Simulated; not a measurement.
**ZnIF (1T monolayer (Janus)): band edges against the vacuum level**

Wanted: ionisation potential and electron affinity of ZnIF (1T monolayer (Janus)) from density functionals and G0W0.

Calculated with an electronic-structure code; density functionals and G0W0, plane waves, PAW, Coulomb interaction cut off across the vacuum.

## Step 1: Set-up

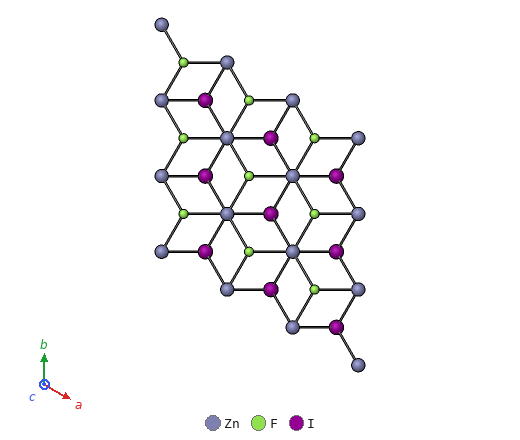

The cell as given, from above (zinc blue, fluorine green, iodine purple). 3×3×1 cells are drawn. Some periodic images of atoms are drawn too.

The cell holds 3 atoms: 1 Zn, 1 F and 1 I. Cell: a = 3.754 Å, b = 3.754 Å, c = 28.200 Å, α = 90.0°, β = 90.0°, γ = 120.0°. Vacuum lies along c.

The structure was relaxed with PBE. The runs that relaxed it are not among those shown. Spin-orbit coupling is left out unless a step names it. The default PAW set here is soft_2. Its files were made with PBE. The Coulomb interaction is cut off across the vacuum.

## Step 2: PBE, 6×6×1 mesh

Levels along a band path, at the cheap level, show where the edges lie and whether the meshes to come will hold them.

This step: DFT, PBE, plane waves, PAW.

The input, input.yaml:

```yaml
crystal:
  lattice:
    - [3.7535973276, 0.0, 0.0]
    - [-1.8767986638, 3.2507106413, 0.0]
    - [0.0, 0.0, 28.2]
  atoms:
    - { symbol: Zn, position: [0.0, 0.0, 0.5154609544] }
    - { symbol: F, position: [0.3333333333, 0.6666666667, 0.5444144043] }
    - { symbol: I, position: [0.6666666667, 0.3333333333, 0.4555855957] }
  periodic: [true, true, false]
kpoints:
  mp_grid: { grid: [6, 6, 1] }
  band_path:
    path:
      - [0, 0, 0]
      - [0.5, 0, 0]
      - [0.3333333333333, 0.3333333333333, 0]
      - [0, 0, 0]
    npoints: 10
hamiltonian:
  xc: pbe
scf:
  occupations: { method: fermi_dirac, width: 0.02 }
  n_extra_bands: 5
output:
  eigenvalues: true
  forces: true
  stress: true
  write_density: true
  write_potential: true
  elf: true
  volumetric_format: npy
```

Run with:

```sh
$ dft run input.yaml --threads 4 --pin off --max-ram 13824MiB --backend cpu --events-out ev --progress --plain --runs-dir out
```

Numbers of over 12 decimals in the logs are rounded to 6 here.

What it wrote:

```text
scf.n_extra_bands = 5 over 18 filled bands (N_el = 36.0): the run solves 23 bands
Engine: dft, aarch64-unknown-linux-gnu
Pseudopotentials: kind: paw
Pseudopotential: Zn, paw, valence charge 12, recommended cutoff 420 eV (normal), Zn.paw
Pseudopotential: F, paw, valence charge 7, recommended cutoff 420 eV (normal), F.paw
Pseudopotential: I, paw, valence charge 17, recommended cutoff 420 eV (normal), I.paw
Functional definition: PBE
  parameter kappa = 0.804
  parameter beta = 0.066725
  exchange = pbe_x(kappa = kappa, mu = beta*pi^2/3)
  correlation = pbe_c(beta = beta)
Crystal: 3 atoms, lattice volume = 344.092 Å³
Basis set: ecut = 420 eV, 6779 PW (Γ), exchange–correlation on 54×54×384 points (8 copies of the dense FFT grid, shifted against one another)
Bands: 23, of which v1, the nominal top of the filled ones, is band 18 counted from 1 (17 counted from 0)
Symmetry: 6 space group operations
Space group: P3m1 (ITA 156), of the structure as read, at distance tolerance 7.0e-5 Å
k-points: 7 of 36 (time reversal used)
Non-local potential: Zn, projectors of the file, l = 0: 2, l = 1: 2, l = 2: 3, l = 3: 1
Non-local potential: F, projectors of the file, l = 0: 2, l = 1: 2, l = 2: 1
Non-local potential: I, projectors of the file, l = 0: 2, l = 1: 2, l = 2: 2, l = 3: 2
PAW form: soft (Blöchl's): semilocal exchange-correlation on the pseudo side does not see the compensation charge
PAW one-centre angular grid: Zn, 590 points (default); XC on 64 Gauss nodes
PAW one-centre angular grid: F, 110 points (default); XC on 64 Gauss nodes
PAW one-centre angular grid: I, 590 points (default); XC on 64 Gauss nodes
Initial density: superposition of atomic densities (neutral atoms: chi_scale 0, normalization atom), corrected by the library's trained network
Initial wavefunctions: pseudopotential atomic-orbital guess
Functional: x = pbe(κ = 0.804, μ = 0.219515), c = pbe(β = 0.066725)
SCF iter   1: F=—  HF=-11640.791332 eV  |F-HF|=—  |Δ(HF+E_count)|=         —  Δρ=1.46e-3  dr2=1.39e-2  ethr=1.77e-3  ⟨swp⟩=18.1  Hψ=1380  notcnv=0
preconditioner: auto → none  [insulator: Δε(μ)=1.390 eV  Ē_g=10.865 eV  σ=0.020 eV  W_gap=1.00  n_scr=16 (ndim 8)  ℏωp=9.8 eV  f_vac=0.791  D(μ)=0.00/eV (n_scr^D=0)  ε∞_Penn≈1.8]
SCF iter   2: F=—  HF=-11640.792256 eV  |F-HF|=—  |Δ(HF+E_count)|=   9.24e-4  Δρ=1.16e-3  dr2=9.12e-3  ethr=3.86e-5  ⟨swp⟩=4.4  Hψ=453  notcnv=0  defer=7
SCF iter   3: F=—  HF=-11640.791690 eV  |F-HF|=—  |Δ(HF+E_count)|=   5.66e-4  Δρ=7.00e-4  dr2=5.22e-3  ethr=2.53e-5  ⟨swp⟩=5.1  Hψ=430  notcnv=0  defer=7
SCF iter   4: F=—  HF=-11640.791185 eV  |F-HF|=—  |Δ(HF+E_count)|=   5.06e-4  Δρ=4.00e-4  dr2=6.06e-4  ethr=1.45e-5  ⟨swp⟩=4.1  Hψ=218  notcnv=0  defer=8
SCF iter   5: F=—  HF=-11640.791305 eV  |F-HF|=—  |Δ(HF+E_count)|=   1.21e-4  Δρ=9.92e-5  dr2=4.73e-5  ethr=1.68e-6  ⟨swp⟩=3.0  Hψ=306  notcnv=0  defer=7
SCF iter   6: F=—  HF=-11640.791433 eV  |F-HF|=—  |Δ(HF+E_count)|=   1.28e-4  Δρ=4.26e-5  dr2=5.84e-6  ethr=1.31e-7  ⟨swp⟩=3.6  Hψ=386  notcnv=0  defer=7
SCF iter   7: F=—  HF=-11640.791462 eV  |F-HF|=—  |Δ(HF+E_count)|=   2.90e-5  Δρ=1.38e-5  dr2=1.20e-6  ethr=1.62e-8  ⟨swp⟩=3.7  Hψ=363  notcnv=0  defer=7
SCF iter   8: F=—  HF=-11640.791464 eV  |F-HF|=—  |Δ(HF+E_count)|=   1.88e-6  Δρ=5.91e-6  dr2=3.12e-7  ethr=3.32e-9  ⟨swp⟩=2.7  Hψ=321  notcnv=0  defer=7
SCF iter   9: F=-11640.791464 eV  HF=-11640.791464 eV  |F-HF|=1.98e-8  |Δ(HF+E_count)|=   1.22e-7  Δρ=2.15e-6  dr2=1.24e-8  ethr=2.78e-10  ⟨swp⟩=26.1  Hψ=1727  notcnv=0
SCF 1 converged in 9 iterations: F = -11640.791464 eV  dr2 = 1.24e-8
[...]
NSCF: frozen V_eff on 31 k-points
WARN: The output density's exchange-correlation potential varies sharply where the density is thin. Do not read a vacuum level from v_tot or v_xc, or from such a field of the output density. On a cell that repeats whose density bears no net charge and no dipole along the vacuum's axis use v_es (v_loc + v_h of the components); under efield.dipole_correction with no amplitude use v_es + v_field, which holds any externa [...]
SCF converged after 9 iterations
Free energy (F): -11640.791464 eV
Harris-Foulkes:  -11640.791464 eV  (|F-HF|=1.98e-8)
Internal energy: -11640.791464 eV  (E = F + TS)
E sigma→0 (E₀):  -11640.791464 eV
Fermi energy:    -4.750674 eV
--- Per-component energies (eV) ---
  E_band       = -816.361104
  E_kinetic    = 524.253885
  E_local      = -59295.621179  (includes V_loc(G=0)·N_el)
  E_nonlocal   = 602.335504
  E_hartree    = 29260.756954
  E_xc         = -342.745820
  E_vxc        = -279.826683  (∫ρ·V_xc dr)
  E_paw        = -6850.011423  (= ΣΔE_a)
  E_vpaw       = -889.011314  (= ΣTr[D̂ρ^β])
  E_aug_tail   = 0.001733  (compensation charges beyond the density's cutoff)
  E_ewald      = 24460.238883
  E_smearing   = -0.000000  (= −TS)
  E_closure    = 0.000000  (closes the sum)
  Σ components = -11640.791464   (vs F -11640.791464, Δ=0.00e0)
--- Forces (eV/Å), atoms counted from 1 ---
  atom   1  Zn     0.00000000    -0.00000000    -0.00338094
  atom   2  F      0.00000000     0.00000000    -0.00118200
  atom   3  I     -0.00000000    -0.00000000     0.00458394
  max |Σ_I F_I| component: 2.10e-5 eV/Å
--- 2D stress c σ (N/m, compression-positive) ---
        0.049272       0.000000       0.000000
        0.000000       0.049272       0.000000
        0.000000       0.000000       0.000000
  P = ½ c Tr σ = 0.0493 N/m
--- Band table (eV; the first three rows and the last of 7) ---
  k-point 0: bands = [... 14 lower, -9.0311, -8.2419, -5.4643, -5.4643, -4.0509, -0.8306 (-0.8318°), -0.3044 (-0.3265°), 0.2656, ... 1 higher]
  k-point 1: bands = [... 14 lower, -9.1424, -8.0590, -6.8889, -5.7595, -3.5329, -0.4591 (-0.4602°), -0.2008 (-0.2026°), 0.6035, ... 1 higher]
  k-point 2: bands = [... 14 lower, -9.3867, -8.4667, -7.5610, -6.2290, -3.1610, -0.8735, 0.3623 (0.3622°), 1.2496, ... 1 higher]
  k-point 6: bands = [... 14 lower, -9.4692, -8.9775, -7.9892, -6.9619, -2.8354, 0.0993, 1.1781, 1.5633, ... 1 higher]
  ° read free of the cell's end (the report's vacuum.weakly_bound_levels)
```

Elapsed: 5.9 s, on 4 threads of Arm Neoverse V1, shared host; peak memory 0.62 GiB.

Reading the cycles: dr2 is the Hartree energy of the density residual (eV), the measure of convergence; HF is the Harris–Foulkes estimate of the energy, which meets the free energy F at convergence.

This step gave:

```
filled bands                    : 18
gap                             : 1.413 eV
valence top at                  : Γ
conduction bottom at            : Γ
least direct gap                : 1.413 eV
cell height                     : 28.20 Å
thickness between outer atoms   : 2.505 Å
ionisation potential (top face) : 5.739 eV
electron affinity (top face)    : 4.325 eV
```

The gap is direct, at Γ.

Table of planar mean of the electrostatic potential energy by height above the sheet's middle:

```csv
height above the sheet's middle (Å),planar mean of the electrostatic potential energy (eV)
-8,-0.274
-7,-0.274
-6,-0.274
-5,-0.276
-4,-0.291
-3,-0.627
-2,-6.26
-1,-8.10
0,-9.17
1,-10.8
2,-0.809
3,0.243
4,0.273
5,0.275
6,0.274
7,0.274
8,0.274
```

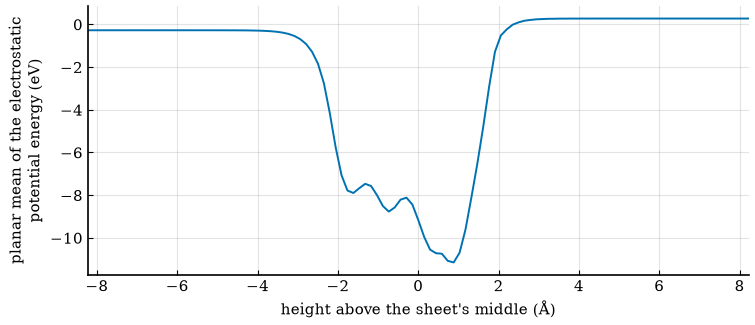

Planar mean of the electrostatic potential energy, plotted against height above the sheet's middle.

## Step 3: r2SCAN, 9×9×1 mesh

r2SCAN sits between gradient functionals and hybrids in what it does to gaps, at little more than semilocal cost.

This step: DFT, r2SCAN, plane waves, PAW.

The input, input.yaml:

```yaml
crystal:
  lattice:
    - [3.7535973276, 0.0, 0.0]
    - [-1.8767986638, 3.2507106413, 0.0]
    - [0.0, 0.0, 28.2]
  atoms:
    - { symbol: Zn, position: [0.0, 0.0, 0.5154609544] }
    - { symbol: F, position: [0.3333333333, 0.6666666667, 0.5444144043] }
    - { symbol: I, position: [0.6666666667, 0.3333333333, 0.4555855957] }
  periodic: [true, true, false]
kpoints:
  mp_grid: { grid: [9, 9, 1] }
  band_path:
    path: [[0.0, 0.0, 0.0], [0.5, 0.0, 0.0], [0.3333333333, 0.3333333333, 0.0]]
    npoints: 1
hamiltonian:
  xc: r2scan
scf:
  occupations: { method: fixed }
  n_extra_bands: 5
output:
  eigenvalues: true
  forces: true
  stress: true
```

What it wrote:

```text
[...]
Crystal: 3 atoms, lattice volume = 344.092 Å³
Basis set: ecut = 500 eV, 8671 PW (Γ), exchange–correlation on 120×120×864 points (64 copies of the dense FFT grid, shifted against one another)
Bands: 23, of which v1, the nominal top of the filled ones, is band 18 counted from 1 (17 counted from 0)
Symmetry: 6 space group operations
[...]
k-points: 12 of 81 (time reversal used)
[...]
SCF iter   1: F=—  HF=-11664.143558 eV  |F-HF|=—  |Δ(HF+E_count)|=         —  Δρ=5.84e-3  dr2=7.88e-2  dr2_τ=2.59e-2  ethr=1.77e-3  ⟨swp⟩=9.0  Hψ=1487  notcnv=0  defer=34
[...]
SCF iter   8: F=-11664.148247 eV  HF=-11664.148247 eV  |F-HF|=1.85e-8  |Δ(HF+E_count)|=   3.77e-7  Δρ=3.43e-6  dr2=1.77e-8  dr2_τ=2.37e-9  ethr=2.78e-10  ⟨swp⟩=26.8  Hψ=2669  notcnv=0
SCF 1 converged in 8 iterations: F = -11664.148247 eV  dr2 = 1.77e-8
[...]
NSCF: frozen V_eff on 3 k-points
SCF converged after 8 iterations
Free energy (F): -11664.148247 eV
[...]
Internal energy: -11664.148247 eV  (E = F + TS)
E sigma→0 (E₀):  -11664.148247 eV
Fermi energy:    -5.691040 eV
[...]
--- Forces (eV/Å), atoms counted from 1 ---
  atom   1  Zn     0.00000000    -0.00000000    -0.04352821
  atom   2  F     -0.00000000     0.00000000    -0.16101155
  atom   3  I      0.00000000    -0.00000000     0.20461806
  max |Σ_I F_I| component: 7.83e-5 eV/Å
--- 2D stress c σ (N/m, compression-positive) ---
       -0.950583       0.000000       0.000000
        0.000000      -0.950583       0.000000
        0.000000       0.000000       0.000000
  P = ½ c Tr σ = -0.9506 N/m
--- Band table (eV; the first three rows and the last of 12) ---
  k-point 0: bands = [... 14 lower, -9.5042, -8.6433, -5.6910, -5.6910, -3.8221, -0.3543 (-0.3644°), 0.0641, 0.4594, ... 1 higher]
  k-point 1: bands = [... 14 lower, -9.5541, -8.5463, -6.4454, -5.8391, -3.5629, -0.1417 (-0.1573°), 0.2204, 0.6759, ... 1 higher]
  k-point 2: bands = [... 14 lower, -9.6868, -8.3279, -7.7636, -6.1679, -3.0801, -0.3190 (-0.3191°), 0.3736 (0.3599°), 1.0477, ... 1 higher]
  k-point 11: bands = [... 14 lower, -9.9089, -9.3313, -8.3342, -7.2657, -2.6168, 0.4333, 1.5151, 1.8844, ... 1 higher]
  ° read free of the cell's end (the report's vacuum.weakly_bound_levels)
```

The job ended after 9.8 s (4 threads; peak memory 1.3 GiB).

This step gave:

```yaml
gap: 1.869 eV
valence_top_at: Γ
conduction_bottom_at: Γ
least_direct_gap: 1.869 eV
cell_height: 28.20 Å
thickness_between_outer_atoms: 2.505 Å
ionisation_potential_top_face: 5.892 eV
electron_affinity_top_face: 4.023 eV
```

The gap stands +0.46 eV against PBE.

## Step 4: HSE06, 6×6×1 mesh

HSE06 mixes in a quarter of exact exchange at short range. Exchange couples all pairs of k points, which makes a full band path dear, so levels are read on the mesh and at chosen points.

This step: DFT, HSE06, plane waves, PAW.

Edit input.yaml of step 3 so:

```diff
@@ -11,3 +11,3 @@
 kpoints:
-  mp_grid: { grid: [9, 9, 1] }
+  mp_grid: { grid: [6, 6, 1] }
   band_path:
@@ -16,3 +16,3 @@
 hamiltonian:
-  xc: r2scan
+  xc: hse06
 scf:
@@ -20,5 +20,4 @@
   n_extra_bands: 5
+  convergence: { dr2_threshold: 1.0e-10 }
 output:
   eigenvalues: true
-  forces: true
-  stress: true
```

What it wrote:

```text
[...]
davidson cushion auto → on  (no smearing: the cushion is to keep the highest requested band from converging to the state above it; pin scf.eigensolver.cushion to override)
Crystal: 3 atoms, lattice volume = 344.092 Å³
Basis set: ecut = 420 eV, 6779 PW (Γ)
Bands: 23, of which v1, the nominal top of the filled ones, is band 18 counted from 1 (17 counted from 0)
Symmetry: 6 space group operations
[...]
k-points: 7 of 36 (time reversal used)
[...]
k-point 0: bands = [... 14 lower, -10.5414, -9.3305, -6.0120, -6.0120, -3.5538, -0.5603, -0.0072, 0.3530, ... 1 higher]
  k-point 1: bands = [... 14 lower, -10.6456, -9.0637, -7.5472, -6.3384, -3.0218, -0.1899, 0.1815, 0.6924, ... 1 higher]
  k-point 2: bands = [... 14 lower, -10.8660, -9.5780, -8.3565, -6.8697, -2.5897, -0.4541, 0.7026, 1.5047, ... 1 higher]
  k-point 6: bands = [... 14 lower, -10.9745, -9.9982, -8.9666, -7.7038, -2.2143, 0.5948, 1.7406, 2.0860, ... 1 higher]
  the weakly bound empty levels are not read free of the cell's end (exact_exchange)
[key lines of the parts left out:]
Free energy (F): -11645.342191 eV
Fermi energy:    -6.012024 eV
```

Elapsed: 97 s, on 4 threads; peak memory 4.9 GiB.

Numbers from this step:

```yaml
gap: 2.458 eV
valence_top_at: Γ
conduction_bottom_at: Γ
least_direct_gap: 2.458 eV
ionisation_potential_top_face: 6.190 eV
electron_affinity_top_face: 3.732 eV
```

The gap stands +1.04 eV against PBE.

## Step 5: PBE0, 6×6×1 mesh

PBE0 keeps its quarter of exact exchange at all distances, which suits crystals with ε∞ near 4 best.

This step: DFT, PBE0, plane waves, PAW.

Edit input.yaml of step 4 so:

```diff
@@ -16,3 +16,3 @@
 hamiltonian:
-  xc: hse06
+  xc: pbe0
 scf:
@@ -20,3 +20,2 @@
   n_extra_bands: 5
-  convergence: { dr2_threshold: 1.0e-10 }
 output:
```

What it wrote:

```text
[...]
Crystal: 3 atoms, lattice volume = 344.092 Å³
Basis set: ecut = 420 eV, 6779 PW (Γ)
Bands: 23, of which v1, the nominal top of the filled ones, is band 18 counted from 1 (17 counted from 0)
Symmetry: 6 space group operations
[...]
k-points: 7 of 36 (time reversal used)
[...]
SCF iter   1: F=—  HF=-11640.797368 eV  |F-HF|=—  |Δ(HF+E_count)|=         —  Δρ=1.42e-3  dr2=1.90e-2  ethr=1.77e-3  ⟨swp⟩=16.0  Hψ=963  notcnv=0
[...]
k-point 0: bands = [... 14 lower, -10.9508, -9.7357, -6.3677, -6.3677, -3.2082, -0.3381, 0.1582, 0.4920, ... 1 higher]
  k-point 1: bands = [... 14 lower, -11.0561, -9.4644, -7.9284, -6.6983, -2.6674, 0.0315, 0.4417, 0.8239, ... 1 higher]
  k-point 2: bands = [... 14 lower, -11.2785, -9.9861, -8.7457, -7.2361, -2.2339, -0.1102, 0.9964, 1.7026, ... 1 higher]
  k-point 6: bands = [... 14 lower, -11.3953, -10.4086, -9.3711, -8.0803, -1.8521, 0.9507, 2.1091, 2.4489, ... 1 higher]
  the weakly bound empty levels are not read free of the cell's end (exact_exchange)
[key lines of the parts left out:]
Free energy (F): -11644.624922 eV
Fermi energy:    -6.367744 eV
```

Run time: 95 s. Hardware: 4 threads; peak memory 4.9 GiB; 5.9 min of CPU time.

Numbers from this step:

| Item | Value |
| --- | --- |
| gap | 3.160 eV |
| valence top at | Γ |
| conduction bottom at | Γ |
| least direct gap | 3.160 eV |
| ionisation potential (top face) | 6.548 eV |
| electron affinity (top face) | 3.389 eV |

The gap stands +1.75 eV against PBE.

## Step 6: G0W0@PBE, 93 bands, 6×6×1 mesh

G0W0 replaces the xc potential by the self-energy, built once from these orbitals. Only a window of levels is corrected, while the sums run over the empty bands that the input names.

This step: G0W0 on PBE, plane waves, PAW.

Edit input.yaml of step 5 so:

```diff
@@ -12,11 +12,11 @@
   mp_grid: { grid: [6, 6, 1] }
-  band_path:
-    path: [[0.0, 0.0, 0.0], [0.5, 0.0, 0.0], [0.3333333333, 0.3333333333, 0.0]]
-    npoints: 1
 hamiltonian:
-  xc: pbe0
+  xc: pbe
 scf:
   occupations: { method: fixed }
-  n_extra_bands: 5
-output:
-  eigenvalues: true
+gw:
+  n_empty_bands: 75
+  ecut_chi: 21.0
+  qp_bands: [v2, c2]
+  qp_kpoints: band_edges
+  screening: { model: contour_deformation }
```

What it wrote:

```text
[...]
Crystal: 3 atoms, lattice volume = 344.092 Å³
Basis set: ecut = 420 eV, 6779 PW (Γ)
Bands: 22, of which v1, the nominal top of the filled ones, is band 18 counted from 1 (17 counted from 0)
Symmetry: 6 space group operations
[...]
k-points: 7 of 36 (time reversal used)
[...]
5    20      0.1230    -5.7355    -3.0189    -9.8689  0.7855     1.3048     1.2376  root ?
     6    17     -7.9891   -23.4065     3.5649   -18.2350  0.7152    -9.4787    -9.5957  root ?
     6    18     -6.9617   -21.6652     2.6596   -17.9542  0.7668    -8.0853    -8.0131  root ?
     6    19     -2.8352   -10.8703    -2.8269   -15.4337  0.7789    -1.1261    -1.0987  root
     6    20      0.0995    -6.4102    -3.1204   -10.7370  0.7786     1.3787     1.3060  root ?
[key lines of the parts left out:]
SCF converged after 8 iterations
Free energy (F): -11640.791563 eV
Fermi energy:    -5.464160 eV
```

It took 20 s on 4 threads; peak memory 0.93 GiB.

Numbers from this step:

- bands summed: 93
- plane waves in the screening matrix: 87
- G0W0 gap on the mesh: 3.183 eV
- k of the valence top: 0, 0, 0
- k of the conduction bottom: 0, 0, 0
- starting gap on the mesh: 1.414 eV
- least direct G0W0 gap on the computed points: 3.183 eV

The gap on the mesh goes from 1.41 eV to 3.18 eV, a correction of +1.77 eV. The program marks an edge row as in doubt. Between the two edge states, bare exchange in place of the xc potential would open the gap by 6.60 eV, and correlation takes back 4.83 eV.

## Step 7: G0W0@PBE, 230 bands, 6×6×1 mesh

Bands and screening cutoff are moved together, since each hides the error of the other.

Edit input.yaml of step 6 so:

```diff
@@ -17,4 +17,4 @@
 gw:
-  n_empty_bands: 75
-  ecut_chi: 21.0
+  n_empty_bands: 212
+  ecut_chi: 42.0
   qp_bands: [v2, c2]
```

What it wrote:

```text
[...]
Crystal: 3 atoms, lattice volume = 344.092 Å³
Basis set: ecut = 420 eV, 6779 PW (Γ)
Bands: 22, of which v1, the nominal top of the filled ones, is band 18 counted from 1 (17 counted from 0)
Symmetry: 6 space group operations
[...]
k-points: 7 of 36 (time reversal used)
[...]
5    20      0.1230    -5.7355    -3.1930    -9.8689  0.7837     1.1024     1.0634  root
     6    17     -7.9891   -23.4065     4.0077   -18.2350  0.6992    -9.2477    -9.1528  root ?
     6    18     -6.9617   -21.6652     2.6731   -17.9542  0.7552    -8.0666    -7.9995  root ?
     6    19     -2.8352   -10.8703    -2.9677   -15.4337  0.7703    -1.3405    -1.2395  root ?
     6    20      0.0995    -6.4102    -3.3357   -10.7370  0.7768     1.1184     1.0906  root
[key lines of the parts left out:]
SCF converged after 8 iterations
Free energy (F): -11640.791563 eV
Fermi energy:    -5.464160 eV
```

Elapsed: 63 s, on 4 threads; peak memory 2 GiB.

Numbers from this step:

```yaml
bands_summed: 230
plane_waves_in_the_screening_matrix: 179
g0w0_gap_on_the_mesh: 3.228 eV
k_of_the_valence_top: 0, 0, 0
k_of_the_conduction_bottom: 0, 0, 0
starting_gap_on_the_mesh: 1.414 eV
least_direct_g0w0_gap_on_the_computed_points: 3.228 eV
```

Against the run with 6×6×1 mesh, 75 empty bands, screening to 21 eV, the gap moves by +0.04 eV.

(Part 1 of 2 ends here.)

[Paths, hosts, dates, memory and timing lines, banners, echoed tables and standing remarks are left out of the program output.]

[Logs are printed without paths, hosts, clocks, repeated set-up lines and the standing remarks that a program may print on its own settings, such as how far it seeks lower states.]

[Runs of the session that timed out or met a known fault of the program may be left out.]

[Cells called generated may have been cut or substituted from an entry of the Crystallography Open Database or the Materials Project.]

[Hosts, paths, dates, database ids (printed as entryN), source tags and the programs' standing remarks are cut or masked in the printed files.]
